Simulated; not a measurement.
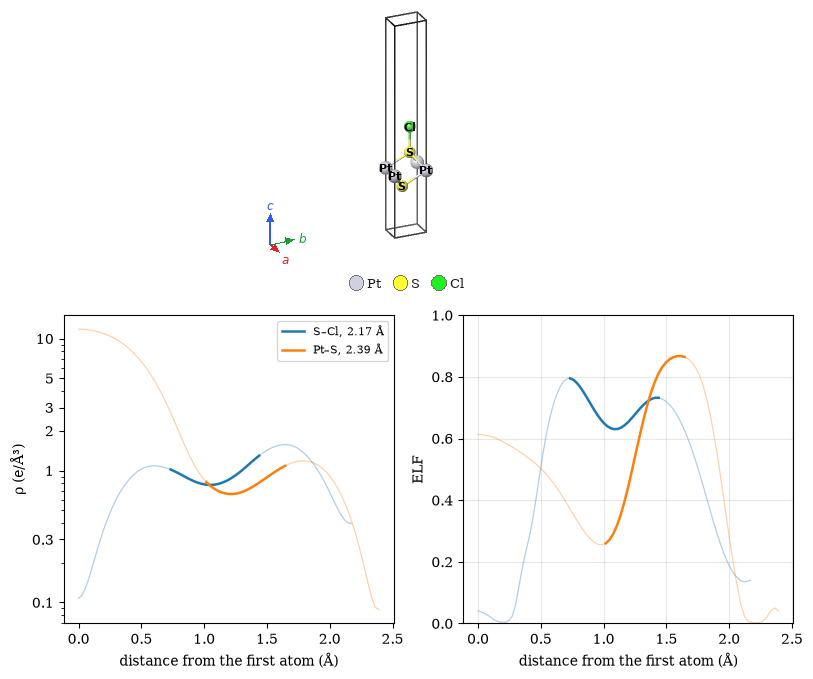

Figure. PtS2Cl (slab). Valence pseudo-density and electron localisation function along straight lines between neighbouring atoms. Thin, pale parts lie inside the atomic spheres. The structure is drawn too.

PAW files of the earlier set (soft_1); the program warned that a starting moment wasn't kept; spin-polarised, but the moments vanished.

Method: DFT PBE+D3(BJ), scalar-relativistic, plane waves, PAW.

In a PAW calculation such maps are meaningful between the atoms, not at the nuclei.

Input file:

```
crystal:
  lattice:
    - [3.5413053603, 0.0, 0.0]
    - [-1.7706526802, 3.0668604046, 0.0]
    - [0.0, 0.0, 17.9838776832]
  atoms:
    - { symbol: Pt, position: [0.0, 0.0, 0.2914798985] }
    - { symbol: S, position: [0.3333333333, 0.6666666667, 0.3605383554] }
    - { symbol: S, position: [0.6666666667, 0.3333333333, 0.2224214416] }
    - { symbol: Cl, position: [0.3333333333, 0.6666666667, 0.476197505], spin: 1.0 }
basis:
  ecutwfc: 420
kpoints:
  mp_grid: { grid: [9, 9, 1] }
hamiltonian:
  xc: pbe
  pseudopotentials: { kind: paw, paw: { folder: soft_1 } }
  dispersion: d3bj
scf:
  occupations: { method: gaussian, width: 0.05 }
output:
  forces: true
  eigenvalues: true
  populations: true
  write_density: true
  write_potential: true
  elf: true
  volumetric_format: npy
magnetization:
  spin_polarized: true
relax:
  adjacent_minimum: "off"
  f_tol: 0.025
  max_steps: 16
  constraints: [{ sites: [0, 1, 2] }, { sites: [3], fix: xy }]
efield:
  axis: 3
  dipole_correction: true
  ramp_width: 0.04
```

Command:

```sh
dft run input.yaml --threads 1 --pin off --max-ram 3072MiB --backend cpu --events-out ev --progress --plain --runs-dir out
```

The fields are those of the relaxed geometry.

### Compare the contacts.

S–Cl (2.17 Å): ρ is about 0.78 e/Å³ halfway; the ELF peaks at about 0.80 between the atoms.
Pt–S (2.39 Å): the density is about 0.66 e/Å³ at the midpoint; the ELF peaks at about 0.85 in the valence shell of S, 0.8 Å from its nucleus, and is about 0.45 at the midpoint.

Timing: the PBE+D3(BJ) relaxation behind this (4 atoms in its input) took 81 s (wall time) on one thread of Arm Neoverse V1, with a peak memory of 0.42 GiB. The host was shared, and the program was a development build.
